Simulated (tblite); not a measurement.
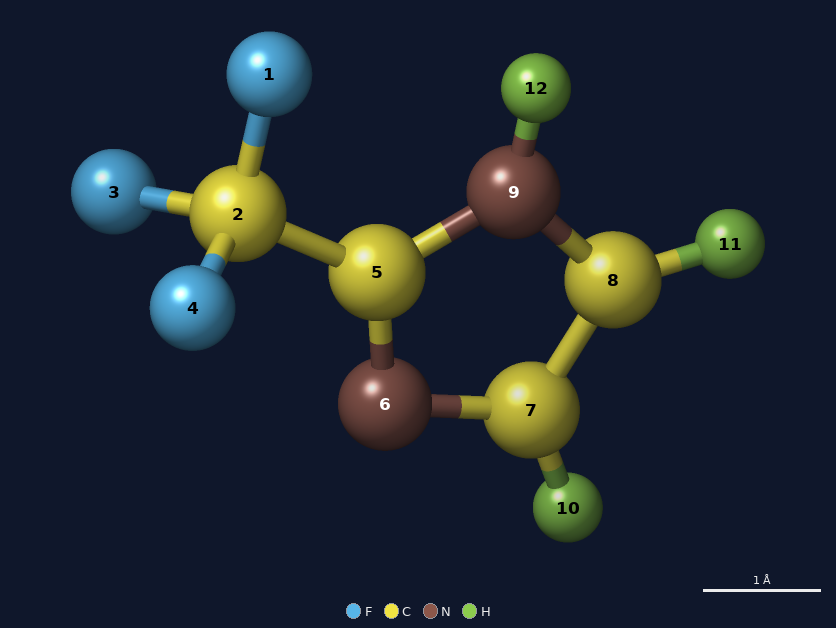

The geometry was computed by an optimisation with GFN2-xTB. A GFN2-xTB frequency run at this geometry shows a minimum.

List the bonds and their lengths.

| bond | length (Å) | order |
| --- | --- | --- |
| F1–C2 | 1.350 | single |
| C2–F3 | 1.338 | single |
| C2–F4 | 1.338 | single |
| C2–C5 | 1.490 | single |
| C5–N6 | 1.306 | aromatic |
| C5–N9 | 1.360 | aromatic |
| N6–C7 | 1.353 | aromatic |
| C7–C8 | 1.368 | aromatic |
| C7–H10 | 1.070 | single |
| C8–N9 | 1.361 | aromatic |
| C8–H11 | 1.070 | single |
| N9–H12 | 1.008 | single |
